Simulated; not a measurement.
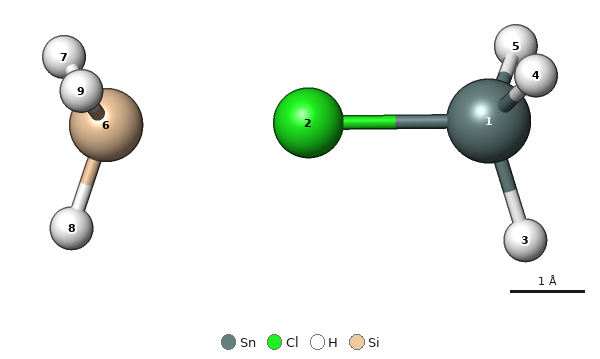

Fig. 1: The input geometry (ball-and-stick view, seen on its broad side; atoms are numbered from 1 in the order of the input). Sticks mark near contacts. Bond lengths as drawn: Cl–Sn 2.47 Å, H–Si 1.50 Å and H–Sn 1.73 Å.

**Run report: SnSiH₆Cl, molecular dynamics (part 1 of 5)**

- system: SnSiH₆Cl, multiplicity 2
- method: UKS PBE-D4/def2-SVP

It belongs to a series of runs on one base structure; here: dynamics from the highest image of the converged band. Figures and captions count atoms from 1; the log counts them from 0 in places.

### The input
```yaml
crystal:
  periodic: [false, false, false]
  atoms:
    - { symbol: Sn, position_ang: [0.000383, 0.0, -0.065797] }
    - { symbol: Cl, position_ang: [8.0e-06, -1.2e-05, 2.407143] }
    - { symbol: H, position_ang: [1.651569, -2.5e-05, -0.574176] }
    - { symbol: H, position_ang: [-0.825074, 1.429885, -0.574663] }
    - { symbol: H, position_ang: [-0.825124, -1.429848, -0.574684] }
    - { symbol: Si, position_ang: [-9.0e-06, -5.0e-06, 5.183734] }
    - { symbol: H, position_ang: [-0.773213, -1.204302, 5.647535] }
    - { symbol: H, position_ang: [1.429585, -0.06748, 5.647406] }
    - { symbol: H, position_ang: [-0.656325, 1.271788, 5.647501] }
magnetization:
  spin_polarized: true
  initial_magnetization: 1
basis:
  gaussian: { orbitals: def2-SVP }
hamiltonian:
  xc: pbe
  dispersion: d4
md:
  timestep: 0.5
  n_steps: 200
  ensemble: nve
  temperature: 100.0
  initial_velocities: maxwell_boltzmann
  seed: 11076
```

Run as:
```bash
dft run input.yaml --threads 4 --pin off --max-ram 5120MiB --backend cpu --events-out ev --progress --plain --runs-dir out
```

### The program's output
```
Engine: dft, x86_64-unknown-linux-gnu
Functional definition: PBE
  parameter kappa = 0.804
  parameter beta = 0.06672455060314922
  exchange = pbe_x(kappa = kappa, mu = beta*pi^2/3)
  correlation = pbe_c(beta = beta)
1030 factors; their error is unknown
mean field evaluation 1: about -26310.4770 eV, gradient 1.3e1 eV
mean field evaluation 2: about -26310.7576 eV, gradient 1.2e1 eV
mean field evaluation 4: about -26311.6993 eV, gradient 9.0e-1 eV
mean field evaluation 8: about -26311.6554 eV, gradient 7.6e-2 eV
mean field evaluation 16: about -26311.6554 eV, gradient 2.8e-5 eV
mean field -26311.65543464 eV, -966.9355025426 hartree, gradient 2.8e-5 eV, S^2 0.753308; 0 other end points of the search recorded, 0 dependent functions left out
the calculation of the forces begins
reference -26311.65548447 eV, -966.9355043736 hartree; 30, 29 occupied and 62, 63 virtual orbitals, 1030 factors
md step     0: t =     0.00 fs  T =   100.0 K  F+E_penalty+E_count = -26311.83144818 eV  E_kin = 0.090482 eV  conserved = -26311.74096618 eV  (26 SCF iters)
these checks for a lower state are left out or cut short: starts, cluster_reference, orbital_swaps, neighbouring_geometries, increment
1030 factors; their error is unknown
mean field -26311.65457905 eV, -966.9354711002 hartree, gradient 2.2e-5 eV, S^2 0.753300; 0 other end points of the search recorded, 0 dependent functions left out
the calculation of the forces begins
reference -26311.65462887 eV, -966.9354729309 hartree; 30, 29 occupied and 62, 63 virtual orbitals, 1030 factors
md step     1: t =     0.50 fs  T =    99.1 K  F+E_penalty+E_count = -26311.83059088 eV  E_kin = 0.089629 eV  conserved = -26311.74096237 eV  (24 SCF iters)
[... from here on the SCF iterations and repeated set-up lines of each step are left out, up to the last step ...]
md step     2: t =     1.00 fs  T =    96.4 K  F+E_penalty+E_count = -26311.82813454 eV  E_kin = 0.087187 eV  conserved = -26311.74094744 eV  (24 SCF iters)
md step     3: t =     1.50 fs  T =    92.2 K  F+E_penalty+E_count = -26311.82433007 eV  E_kin = 0.083408 eV  conserved = -26311.74092220 eV  (24 SCF iters)
md step     4: t =     2.00 fs  T =    87.0 K  F+E_penalty+E_count = -26311.81958378 eV  E_kin = 0.078693 eV  conserved = -26311.74089062 eV  (24 SCF iters)
md step     5: t =     2.50 fs  T =    81.3 K  F+E_penalty+E_count = -26311.81439978 eV  E_kin = 0.073542 eV  conserved = -26311.74085739 eV  (24 SCF iters)
md step     6: t =     3.00 fs  T =    75.7 K  F+E_penalty+E_count = -26311.80930672 eV  E_kin = 0.068479 eV  conserved = -26311.74082757 eV  (24 SCF iters)
md step     7: t =     3.50 fs  T =    70.7 K  F+E_penalty+E_count = -26311.80477778 eV  E_kin = 0.063972 eV  conserved = -26311.74080574 eV  (24 SCF iters)
md step     8: t =     4.00 fs  T =    66.7 K  F+E_penalty+E_count = -26311.80115918 eV  E_kin = 0.060364 eV  conserved = -26311.74079507 eV  (23 SCF iters)
md step     9: t =     4.50 fs  T =    63.9 K  F+E_penalty+E_count = -26311.79862079 eV  E_kin = 0.057824 eV  conserved = -26311.74079672 eV  (23 SCF iters)
md step    10: t =     5.00 fs  T =    62.3 K  F+E_penalty+E_count = -26311.79713800 eV  E_kin = 0.056328 eV  conserved = -26311.74080956 eV  (23 SCF iters)
md step    11: t =     5.50 fs  T =    61.5 K  F+E_penalty+E_count = -26311.79650827 eV  E_kin = 0.055678 eV  conserved = -26311.74083068 eV  (24 SCF iters)
md step    12: t =     6.00 fs  T =    61.4 K  F+E_penalty+E_count = -26311.79639694 eV  E_kin = 0.055541 eV  conserved = -26311.74085589 eV  (24 SCF iters)
md step    13: t =     6.50 fs  T =    61.4 K  F+E_penalty+E_count = -26311.79640298 eV  E_kin = 0.055522 eV  conserved = -26311.74088055 eV  (24 SCF iters)
md step    14: t =     7.00 fs  T =    61.0 K  F+E_penalty+E_count = -26311.79613138 eV  E_kin = 0.055231 eV  conserved = -26311.74090064 eV  (24 SCF iters)
md step    15: t =     7.50 fs  T =    60.1 K  F+E_penalty+E_count = -26311.79525867 eV  E_kin = 0.054346 eV  conserved = -26311.74091300 eV  (24 SCF iters)
md step    16: t =     8.00 fs  T =    58.2 K  F+E_penalty+E_count = -26311.79358332 eV  E_kin = 0.052666 eV  conserved = -26311.74091691 eV  (24 SCF iters)
md step    17: t =     8.50 fs  T =    55.4 K  F+E_penalty+E_count = -26311.79104913 eV  E_kin = 0.050139 eV  conserved = -26311.74091047 eV  (24 SCF iters)
md step    18: t =     9.00 fs  T =    51.8 K  F+E_penalty+E_count = -26311.78775310 eV  E_kin = 0.046858 eV  conserved = -26311.74089520 eV  (24 SCF iters)
md step    19: t =     9.50 fs  T =    47.6 K  F+E_penalty+E_count = -26311.78392537 eV  E_kin = 0.043051 eV  conserved = -26311.74087436 eV  (24 SCF iters)
md step    20: t =    10.00 fs  T =    43.1 K  F+E_penalty+E_count = -26311.77989181 eV  E_kin = 0.039041 eV  conserved = -26311.74085041 eV  (24 SCF iters)
md step    21: t =    10.50 fs  T =    38.9 K  F+E_penalty+E_count = -26311.77602985 eV  E_kin = 0.035203 eV  conserved = -26311.74082648 eV  (27 SCF iters)
md step    22: t =    11.00 fs  T =    35.3 K  F+E_penalty+E_count = -26311.77271790 eV  E_kin = 0.031912 eV  conserved = -26311.74080557 eV  (23 SCF iters)
md step    23: t =    11.50 fs  T =    32.6 K  F+E_penalty+E_count = -26311.77028735 eV  E_kin = 0.029497 eV  conserved = -26311.74079021 eV  (23 SCF iters)
md step    24: t =    12.00 fs  T =    31.2 K  F+E_penalty+E_count = -26311.76898218 eV  E_kin = 0.028200 eV  conserved = -26311.74078216 eV  (24 SCF iters)
md step    25: t =    12.50 fs  T =    31.1 K  F+E_penalty+E_count = -26311.76893033 eV  E_kin = 0.028148 eV  conserved = -26311.74078229 eV  (24 SCF iters)
md step    26: t =    13.00 fs  T =    32.4 K  F+E_penalty+E_count = -26311.77012972 eV  E_kin = 0.029339 eV  conserved = -26311.74079039 eV  (23 SCF iters)
md step    27: t =    13.50 fs  T =    35.0 K  F+E_penalty+E_count = -26311.77245061 eV  E_kin = 0.031645 eV  conserved = -26311.74080549 eV  (24 SCF iters)
md step    28: t =    14.00 fs  T =    38.5 K  F+E_penalty+E_count = -26311.77565288 eV  E_kin = 0.034827 eV  conserved = -26311.74082556 eV  (23 SCF iters)
md step    29: t =    14.50 fs  T =    42.6 K  F+E_penalty+E_count = -26311.77941746 eV  E_kin = 0.038569 eV  conserved = -26311.74084804 eV  (24 SCF iters)
md step    30: t =    15.00 fs  T =    47.0 K  F+E_penalty+E_count = -26311.78338701 eV  E_kin = 0.042517 eV  conserved = -26311.74087005 eV  (24 SCF iters)
md step    31: t =    15.50 fs  T =    51.2 K  F+E_penalty+E_count = -26311.78721085 eV  E_kin = 0.046322 eV  conserved = -26311.74088847 eV  (24 SCF iters)
md step    32: t =    16.00 fs  T =    54.9 K  F+E_penalty+E_count = -26311.79059013 eV  E_kin = 0.049688 eV  conserved = -26311.74090187 eV  (24 SCF iters)
md step    33: t =    16.50 fs  T =    57.9 K  F+E_penalty+E_count = -26311.79331098 eV  E_kin = 0.052403 eV  conserved = -26311.74090844 eV  (24 SCF iters)
md step    34: t =    17.00 fs  T =    60.1 K  F+E_penalty+E_count = -26311.79526799 eV  E_kin = 0.054360 eV  conserved = -26311.74090789 eV  (24 SCF iters)
md step    35: t =    17.50 fs  T =    61.4 K  F+E_penalty+E_count = -26311.79646809 eV  E_kin = 0.055567 eV  conserved = -26311.74090111 eV  (24 SCF iters)
md step    36: t =    18.00 fs  T =    62.0 K  F+E_penalty+E_count = -26311.79701669 eV  E_kin = 0.056127 eV  conserved = -26311.74088997 eV  (24 SCF iters)
md step    37: t =    18.50 fs  T =    62.1 K  F+E_penalty+E_count = -26311.79708823 eV  E_kin = 0.056211 eV  conserved = -26311.74087696 eV  (24 SCF iters)
md step    38: t =    19.00 fs  T =    61.9 K  F+E_penalty+E_count = -26311.79688715 eV  E_kin = 0.056022 eV  conserved = -26311.74086472 eV  (24 SCF iters)
md step    39: t =    19.50 fs  T =    61.6 K  F+E_penalty+E_count = -26311.79660726 eV  E_kin = 0.055752 eV  conserved = -26311.74085537 eV  (24 SCF iters)
md step    40: t =    20.00 fs  T =    61.4 K  F+E_penalty+E_count = -26311.79639797 eV  E_kin = 0.055548 eV  conserved = -26311.74085025 eV  (24 SCF iters)
md step    41: t =    20.50 fs  T =    61.3 K  F+E_penalty+E_count = -26311.79634330 eV  E_kin = 0.055494 eV  conserved = -26311.74084966 eV  (24 SCF iters)
md step    42: t =    21.00 fs  T =    61.5 K  F+E_penalty+E_count = -26311.79645636 eV  E_kin = 0.055603 eV  conserved = -26311.74085302 eV  (24 SCF iters)
md step    43: t =    21.50 fs  T =    61.7 K  F+E_penalty+E_count = -26311.79668819 eV  E_kin = 0.055829 eV  conserved = -26311.74085910 eV  (24 SCF iters)
md step    44: t =    22.00 fs  T =    62.0 K  F+E_penalty+E_count = -26311.79694684 eV  E_kin = 0.056080 eV  conserved = -26311.74086638 eV  (27 SCF iters)
md step    45: t =    22.50 fs  T =    62.2 K  F+E_penalty+E_count = -26311.79712101 eV  E_kin = 0.056248 eV  conserved = -26311.74087337 eV  (24 SCF iters)
md step    46: t =    23.00 fs  T =    62.1 K  F+E_penalty+E_count = -26311.79710364 eV  E_kin = 0.056225 eV  conserved = -26311.74087884 eV  (24 SCF iters)
md step    47: t =    23.50 fs  T =    61.8 K  F+E_penalty+E_count = -26311.79681114 eV  E_kin = 0.055929 eV  conserved = -26311.74088199 eV  (24 SCF iters)
md step    48: t =    24.00 fs  T =    61.1 K  F+E_penalty+E_count = -26311.79619718 eV  E_kin = 0.055314 eV  conserved = -26311.74088282 eV  (24 SCF iters)
md step    49: t =    24.50 fs  T =    60.1 K  F+E_penalty+E_count = -26311.79525733 eV  E_kin = 0.054377 eV  conserved = -26311.74088049 eV  (24 SCF iters)
md step    50: t =    25.00 fs  T =    58.7 K  F+E_penalty+E_count = -26311.79403113 eV  E_kin = 0.053155 eV  conserved = -26311.74087584 eV  (24 SCF iters)
md step    51: t =    25.50 fs  T =    57.2 K  F+E_penalty+E_count = -26311.79259361 eV  E_kin = 0.051724 eV  conserved = -26311.74086963 eV  (24 SCF iters)
md step    52: t =    26.00 fs  T =    55.5 K  F+E_penalty+E_count = -26311.79104355 eV  E_kin = 0.050181 eV  conserved = -26311.74086285 eV  (24 SCF iters)
md step    53: t =    26.50 fs  T =    53.7 K  F+E_penalty+E_count = -26311.78948751 eV  E_kin = 0.048631 eV  conserved = -26311.74085663 eV  (24 SCF iters)
md step    54: t =    27.00 fs  T =    52.1 K  F+E_penalty+E_count = -26311.78802195 eV  E_kin = 0.047170 eV  conserved = -26311.74085195 eV  (24 SCF iters)
md step    55: t =    27.50 fs  T =    50.7 K  F+E_penalty+E_count = -26311.78671685 eV  E_kin = 0.045867 eV  conserved = -26311.74084981 eV  (24 SCF iters)
md step    56: t =    28.00 fs  T =    49.5 K  F+E_penalty+E_count = -26311.78560265 eV  E_kin = 0.044752 eV  conserved = -26311.74085051 eV  (24 SCF iters)
md step    57: t =    28.50 fs  T =    48.4 K  F+E_penalty+E_count = -26311.78466494 eV  E_kin = 0.043811 eV  conserved = -26311.74085389 eV  (24 SCF iters)
md step    58: t =    29.00 fs  T =    47.5 K  F+E_penalty+E_count = -26311.78384770 eV  E_kin = 0.042989 eV  conserved = -26311.74085919 eV  (24 SCF iters)
md step    59: t =    29.50 fs  T =    46.6 K  F+E_penalty+E_count = -26311.78306608 eV  E_kin = 0.042201 eV  conserved = -26311.74086510 eV  (24 SCF iters)
md step    60: t =    30.00 fs  T =    45.7 K  F+E_penalty+E_count = -26311.78222679 eV  E_kin = 0.041357 eV  conserved = -26311.74086953 eV  (24 SCF iters)
md step    61: t =    30.50 fs  T =    44.6 K  F+E_penalty+E_count = -26311.78125520 eV  E_kin = 0.040384 eV  conserved = -26311.74087126 eV  (24 SCF iters)
md step    62: t =    31.00 fs  T =    43.4 K  F+E_penalty+E_count = -26311.78012030 eV  E_kin = 0.039251 eV  conserved = -26311.74086959 eV  (24 SCF iters)
md step    63: t =    31.50 fs  T =    42.0 K  F+E_penalty+E_count = -26311.77885309 eV  E_kin = 0.037990 eV  conserved = -26311.74086345 eV  (24 SCF iters)
md step    64: t =    32.00 fs  T =    40.6 K  F+E_penalty+E_count = -26311.77755578 eV  E_kin = 0.036702 eV  conserved = -26311.74085338 eV  (23 SCF iters)
md step    65: t =    32.50 fs  T =    39.3 K  F+E_penalty+E_count = -26311.77639307 eV  E_kin = 0.035552 eV  conserved = -26311.74084135 eV  (23 SCF iters)
md step    66: t =    33.00 fs  T =    38.4 K  F+E_penalty+E_count = -26311.77556456 eV  E_kin = 0.034736 eV  conserved = -26311.74082900 eV  (23 SCF iters)
md step    67: t =    33.50 fs  T =    38.1 K  F+E_penalty+E_count = -26311.77526726 eV  E_kin = 0.034447 eV  conserved = -26311.74081979 eV  (28 SCF iters)
md step    68: t =    34.00 fs  T =    38.5 K  F+E_penalty+E_count = -26311.77564668 eV  E_kin = 0.034830 eV  conserved = -26311.74081650 eV  (24 SCF iters)
md step    69: t =    34.50 fs  T =    39.7 K  F+E_penalty+E_count = -26311.77675452 eV  E_kin = 0.035934 eV  conserved = -26311.74082086 eV  (23 SCF iters)
md step    70: t =    35.00 fs  T =    41.7 K  F+E_penalty+E_count = -26311.77852163 eV  E_kin = 0.037689 eV  conserved = -26311.74083310 eV  (24 SCF iters)
md step    71: t =    35.50 fs  T =    44.1 K  F+E_penalty+E_count = -26311.78075517 eV  E_kin = 0.039903 eV  conserved = -26311.74085170 eV  (24 SCF iters)
md step    72: t =    36.00 fs  T =    46.7 K  F+E_penalty+E_count = -26311.78316328 eV  E_kin = 0.042290 eV  conserved = -26311.74087340 eV  (24 SCF iters)
md step    73: t =    36.50 fs  T =    49.2 K  F+E_penalty+E_count = -26311.78540407 eV  E_kin = 0.044510 eV  conserved = -26311.74089428 eV  (24 SCF iters)
md step    74: t =    37.00 fs  T =    51.1 K  F+E_penalty+E_count = -26311.78714758 eV  E_kin = 0.046237 eV  conserved = -26311.74091034 eV  (24 SCF iters)
md step    75: t =    37.50 fs  T =    52.2 K  F+E_penalty+E_count = -26311.78813836 eV  E_kin = 0.047220 eV  conserved = -26311.74091846 eV  (24 SCF iters)
md step    76: t =    38.00 fs  T =    52.3 K  F+E_penalty+E_count = -26311.78824426 eV  E_kin = 0.047328 eV  conserved = -26311.74091649 eV  (24 SCF iters)
md step    77: t =    38.50 fs  T =    51.5 K  F+E_penalty+E_count = -26311.78748476 eV  E_kin = 0.046579 eV  conserved = -26311.74090555 eV  (24 SCF iters)
md step    78: t =    39.00 fs  T =    49.9 K  F+E_penalty+E_count = -26311.78602674 eV  E_kin = 0.045140 eV  conserved = -26311.74088700 eV  (24 SCF iters)
md step    79: t =    39.50 fs  T =    47.8 K  F+E_penalty+E_count = -26311.78415908 eV  E_kin = 0.043295 eV  conserved = -26311.74086424 eV  (24 SCF iters)
md step    80: t =    40.00 fs  T =    45.8 K  F+E_penalty+E_count = -26311.78224313 eV  E_kin = 0.041403 eV  conserved = -26311.74084016 eV  (24 SCF iters)
md step    81: t =    40.50 fs  T =    44.0 K  F+E_penalty+E_count = -26311.78065722 eV  E_kin = 0.039838 eV  conserved = -26311.74081945 eV  (23 SCF iters)
md step    82: t =    41.00 fs  T =    43.0 K  F+E_penalty+E_count = -26311.77973374 eV  E_kin = 0.038929 eV  conserved = -26311.74080431 eV  (23 SCF iters)
md step    83: t =    41.50 fs  T =    43.0 K  F+E_penalty+E_count = -26311.77971218 eV  E_kin = 0.038915 eV  conserved = -26311.74079739 eV  (23 SCF iters)
md step    84: t =    42.00 fs  T =    44.1 K  F+E_penalty+E_count = -26311.78070233 eV  E_kin = 0.039903 eV  conserved = -26311.74079962 eV  (23 SCF iters)
md step    85: t =    42.50 fs  T =    46.3 K  F+E_penalty+E_count = -26311.78266985 eV  E_kin = 0.041859 eV  conserved = -26311.74081058 eV  (24 SCF iters)
md step    86: t =    43.00 fs  T =    49.3 K  F+E_penalty+E_count = -26311.78544179 eV  E_kin = 0.044613 eV  conserved = -26311.74082881 eV  (24 SCF iters)
md step    87: t =    43.50 fs  T =    52.9 K  F+E_penalty+E_count = -26311.78873054 eV  E_kin = 0.047879 eV  conserved = -26311.74085171 eV  (24 SCF iters)
md step    88: t =    44.00 fs  T =    56.7 K  F+E_penalty+E_count = -26311.79217308 eV  E_kin = 0.051297 eV  conserved = -26311.74087631 eV  (24 SCF iters)
md step    89: t =    44.50 fs  T =    60.2 K  F+E_penalty+E_count = -26311.79537890 eV  E_kin = 0.054480 eV  conserved = -26311.74089938 eV  (24 SCF iters)
md step    90: t =    45.00 fs  T =    63.1 K  F+E_penalty+E_count = -26311.79798184 eV  E_kin = 0.057064 eV  conserved = -26311.74091783 eV  (24 SCF iters)
md step    91: t =    45.50 fs  T =    64.9 K  F+E_penalty+E_count = -26311.79968889 eV  E_kin = 0.058760 eV  conserved = -26311.74092860 eV  (27 SCF iters)
md step    92: t =    46.00 fs  T =    65.6 K  F+E_penalty+E_count = -26311.80032262 eV  E_kin = 0.059392 eV  conserved = -26311.74093038 eV  (24 SCF iters)
md step    93: t =    46.50 fs  T =    65.1 K  F+E_penalty+E_count = -26311.79984797 eV  E_kin = 0.058925 eV  conserved = -26311.74092317 eV  (24 SCF iters)
md step    94: t =    47.00 fs  T =    63.5 K  F+E_penalty+E_count = -26311.79838080 eV  E_kin = 0.057473 eV  conserved = -26311.74090759 eV  (24 SCF iters)
md step    95: t =    47.50 fs  T =    61.1 K  F+E_penalty+E_count = -26311.79617629 eV  E_kin = 0.055292 eV  conserved = -26311.74088474 eV  (24 SCF iters)
md step    96: t =    48.00 fs  T =    58.3 K  F+E_penalty+E_count = -26311.79359832 eV  E_kin = 0.052740 eV  conserved = -26311.74085835 eV  (25 SCF iters)
md step    97: t =    48.50 fs  T =    55.5 K  F+E_penalty+E_count = -26311.79106608 eV  E_kin = 0.050234 eV  conserved = -26311.74083237 eV  (23 SCF iters)
md step    98: t =    49.00 fs  T =    53.2 K  F+E_penalty+E_count = -26311.78899125 eV  E_kin = 0.048180 eV  conserved = -26311.74081100 eV  (23 SCF iters)
md step    99: t =    49.50 fs  T =    51.8 K  F+E_penalty+E_count = -26311.78771217 eV  E_kin = 0.046914 eV  conserved = -26311.74079781 eV  (23 SCF iters)
md step   100: t =    50.00 fs  T =    51.5 K  F+E_penalty+E_count = -26311.78743754 eV  E_kin = 0.046642 eV  conserved = -26311.74079516 eV  (23 SCF iters)
md step   101: t =    50.50 fs  T =    52.4 K  F+E_penalty+E_count = -26311.78820991 eV  E_kin = 0.047406 eV  conserved = -26311.74080357 eV  (24 SCF iters)
md step   102: t =    51.00 fs  T =    54.2 K  F+E_penalty+E_count = -26311.78989667 eV  E_kin = 0.049075 eV  conserved = -26311.74082181 eV  (24 SCF iters)
md step   103: t =    51.50 fs  T =    56.8 K  F+E_penalty+E_count = -26311.79220995 eV  E_kin = 0.051363 eV  conserved = -26311.74084699 eV  (24 SCF iters)
md step   104: t =    52.00 fs  T =    59.5 K  F+E_penalty+E_count = -26311.79475173 eV  E_kin = 0.053877 eV  conserved = -26311.74087522 eV  (24 SCF iters)
md step   105: t =    52.50 fs  T =    62.1 K  F+E_penalty+E_count = -26311.79707515 eV  E_kin = 0.056173 eV  conserved = -26311.74090229 eV  (24 SCF iters)
md step   106: t =    53.00 fs  T =    63.9 K  F+E_penalty+E_count = -26311.79875125 eV  E_kin = 0.057827 eV  conserved = -26311.74092435 eV  (24 SCF iters)
md step   107: t =    53.50 fs  T =    64.6 K  F+E_penalty+E_count = -26311.79943008 eV  E_kin = 0.058492 eV  conserved = -26311.74093849 eV  (24 SCF iters)
md step   108: t =    54.00 fs  T =    64.0 K  F+E_penalty+E_count = -26311.79888793 eV  E_kin = 0.057945 eV  conserved = -26311.74094341 eV  (24 SCF iters)
md step   109: t =    54.50 fs  T =    62.0 K  F+E_penalty+E_count = -26311.79705322 eV  E_kin = 0.056115 eV  conserved = -26311.74093776 eV  (24 SCF iters)
md step   110: t =    55.00 fs  T =    58.7 K  F+E_penalty+E_count = -26311.79401578 eV  E_kin = 0.053093 eV  conserved = -26311.74092304 eV  (24 SCF iters)
md step   111: t =    55.50 fs  T =    54.3 K  F+E_penalty+E_count = -26311.79001042 eV  E_kin = 0.049109 eV  conserved = -26311.74090113 eV  (24 SCF iters)
md step   112: t =    56.00 fs  T =    49.2 K  F+E_penalty+E_count = -26311.78538614 eV  E_kin = 0.044511 eV  conserved = -26311.74087489 eV  (24 SCF iters)
md step   113: t =    56.50 fs  T =    43.9 K  F+E_penalty+E_count = -26311.78056128 eV  E_kin = 0.039714 eV  conserved = -26311.74084762 eV  (24 SCF iters)
```

Cost: the PBE-D4/def2-SVP dynamics run behind this (9 atoms in its input) took 2.6 min of wall time on 4 threads of Intel Xeon Platinum 8488C (Sapphire Rapids), with a peak memory of 0.18 GiB. The host was shared, and the program was a development build.
